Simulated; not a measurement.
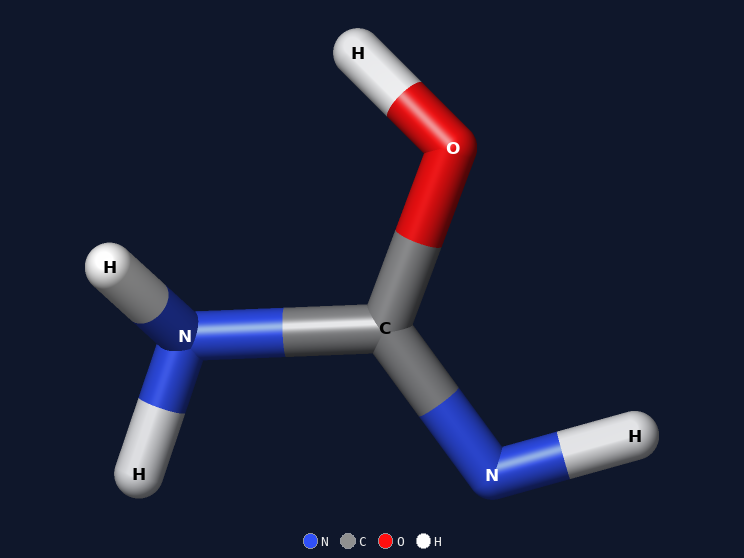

Every bond is drawn as one stick, whatever its order.

> Count the atoms of each element.

CH4N2O, 8 atoms: 1 carbon, 4 hydrogen, 2 nitrogen and 1 oxygen.

> How many sets of symmetry-equivalent atoms are there?

8: 1 N, 1 C, 1 O, 1 N, 1 H, 1 H, 1 H, 1 H.

> Which point group does it belong to?

C1.

> How many bonds of each kind are drawn?

3 N–H, 2 C–N, 1 C–O, 1 O–H. Sticks follow a distance rule.

The parts below concern this one geometry. Atoms keep their numbers from picture to picture. The computed structure is the end point of a PBE0-D4/def2-TZVP optimisation.

## Shape

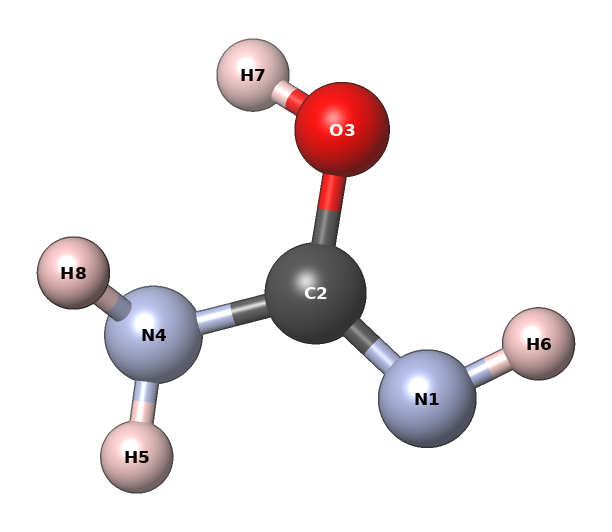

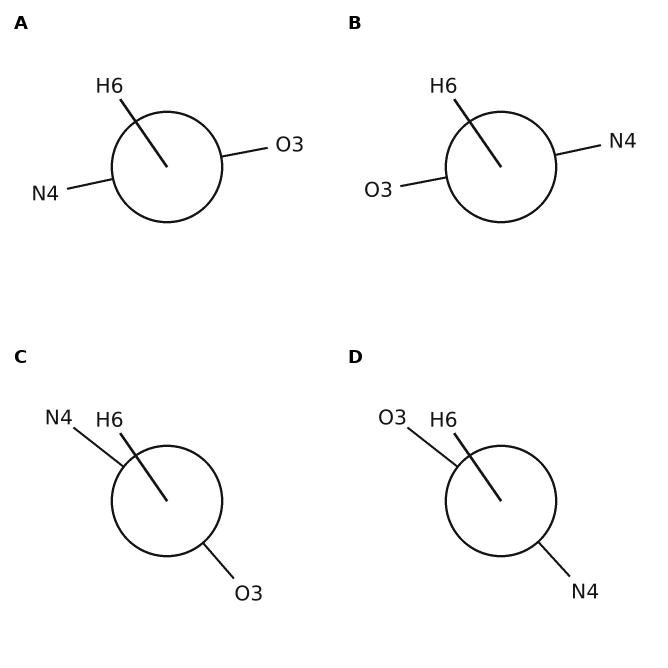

Depth is shown by fading: the farther an atom, the more it takes the colour of the background. Bonds that would overlap in a projection are set slightly apart.

> Which Newman projection shows the view along N1–C2, with N1 in front?

D. The torsion angle H6–N1–C2–O3 is −6°, synperiplanar (eclipsed).

## Electronic properties

Properties computed with RKS PBE0-D4/def2-TZVPP.

> Give the HOMO–LUMO gap at this level.

7.84 eV.

> What is the dispersion correction?

−8.8 kJ/mol.

> Estimate the HOMO energy (Kohn–Sham orbital).

−7.31 eV.

## Dipole moment

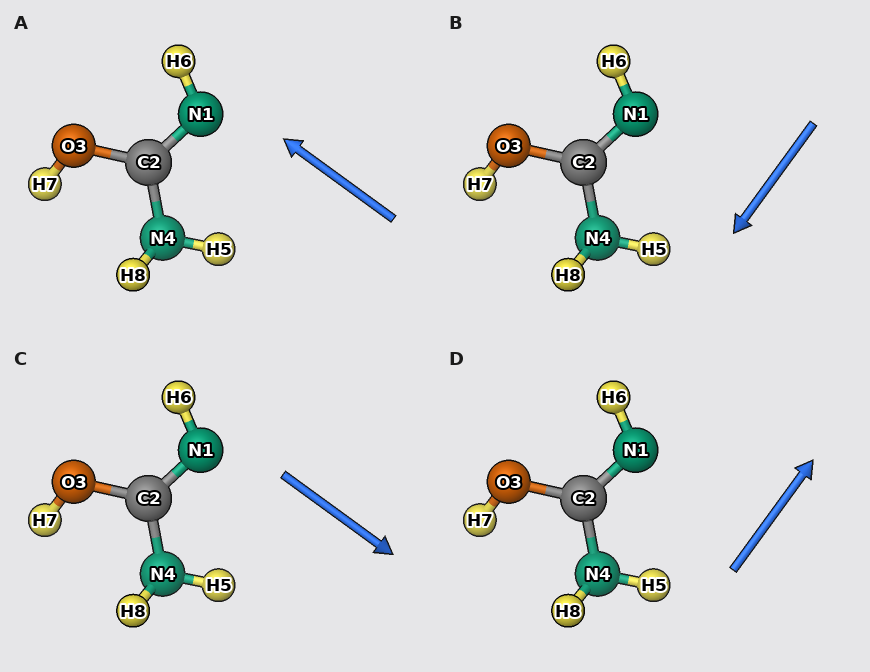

The same molecule four times, each with an arrow. Properties computed with RKS PBE0-D4/def2-TZVP.

> Which arrow points along the dipole moment, from the negative to the positive end?

B. The dipole moment is 3.11 D; it points from the side of H6 to the side of H8 (the outermost atoms at the two ends).

## Thermal motion

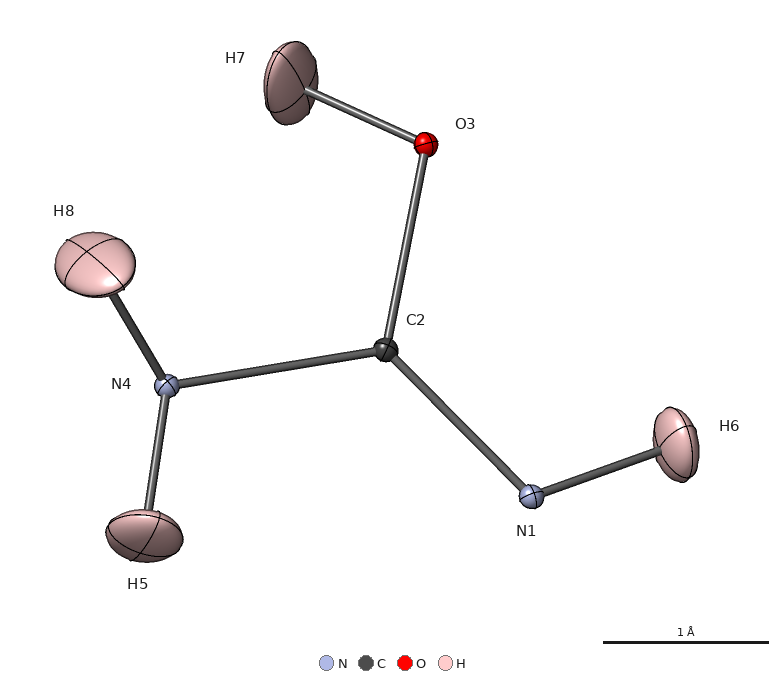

Displacement ellipsoids at the 50 % level, from the internal vibrations of the free molecule (harmonic, no overall translation or rotation; no half-axis is drawn under 0.075 Å). Vibrations computed with RKS PBE0-D4/def2-TZVP. Temperature: 600 K.

List U_eq and the three principal root-mean-square amplitudes for each kind of atom.

| atom | U_eq (Å²) | rms amplitudes (Å) |
| --- | --- | --- |
| N1 | 0.0010 | 0.023, 0.034, 0.037 |
| C2 | 0.0015 | 0.033, 0.035, 0.047 |
| O3 | 0.0011 | 0.023, 0.036, 0.038 |
| N4 | 0.0011 | 0.021, 0.037, 0.038 |
| H5 | 0.0250 | 0.074, 0.148, 0.218 |
| H6 | 0.0175 | 0.074, 0.147, 0.159 |
| H7 | 0.0340 | 0.071, 0.141, 0.278 |
| H8 | 0.0308 | 0.071, 0.145, 0.258 |

Wall time of the runs with 8 atoms in the input: PBE0-D4/def2-TZVPP, 0.9 s; PBE0-D4/def2-TZVP relaxation, 8 s; PBE0-D4/def2-TZVP vibrational analysis, 33 s. They ran on 4 threads (processor not recorded). This isn't a like-for-like benchmark. The program was a development build.
